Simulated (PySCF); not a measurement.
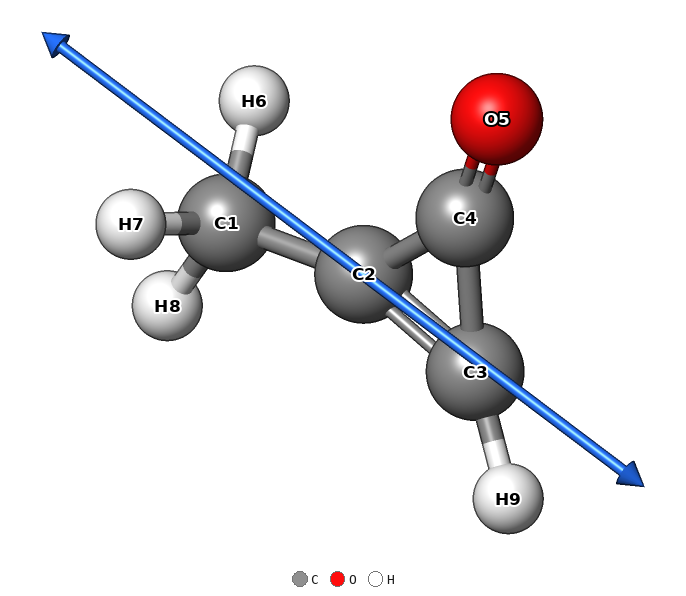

The double arrow shows the direction of the transition dipole to excited singlet state 4 (its length means nothing). Geometry: a frame of a GFN2-xTB molecular-dynamics simulation, not a minimum. Properties computed with TDDFT PBE0/def2-SVPD, vertical, gas phase, core orbitals frozen in the response (PySCF 2.14.0).

How is the transition polarised?

Nearly parallel to the C2–C3 bond.

Give its energy, strength and character.

6.58 eV (188 nm), oscillator strength 0.054, mainly HOMO−1 → LUMO (weight 0.89); transition dipole 1.47 D.

Timing: the TDDFT PBE0/def2-SVPD run behind this (9 atoms in its input) took 5.6 s of wall time on one thread of Arm Neoverse V2, with a peak memory of 0.56 GiB. The host was shared, so the time is rough.
